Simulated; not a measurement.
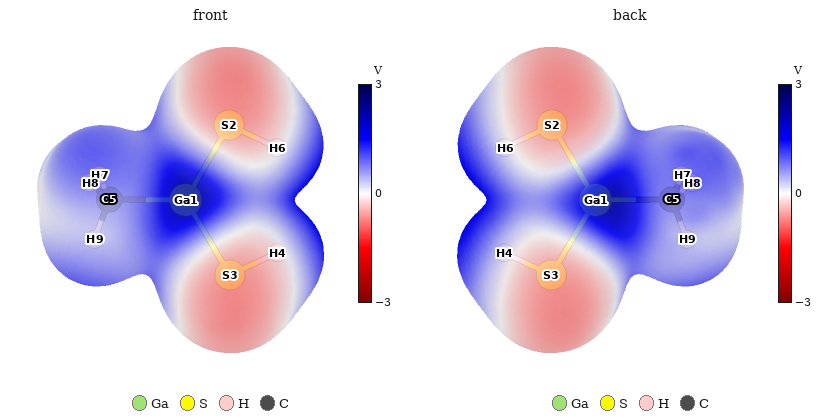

*CH$_{5}$GaS$_{2}$. The electrostatic potential painted on the density surface at 0.002 e/bohr³, seen from the front and from behind; the colour scale runs from red (negative) to blue (positive).*

The reactant side of a reaction path; geometry: PBE0-D4/def2-TZVP.

Method: RKS PBE0-D4/def2-TZVPP.

```xyz
9

Ga   -0.0373    0.0009   -0.2237
S    -1.5677    1.3682   -1.0367
S     1.0588   -1.3215   -1.6088
H     0.4299   -0.8966   -2.7159
C     0.3334   -0.0338    1.6949
H    -1.4095    0.9876   -2.3140
H     0.6037    0.9655    2.0413
H    -0.5589   -0.3489    2.2394
H     1.1477   -0.7214    1.9235
```

Q: Describe the electrostatic potential map.

A: The most negative region (about −0.7 V) lies over S2 and S3, the most positive (about +2.2 V) over Ga1.

Timing: the PBE0-D4/def2-TZVPP run behind this (9 atoms in its input) took 7 s (wall time) on 4 threads of Intel Xeon at 2.5 GHz. The host was shared with other jobs. The program was a development build.
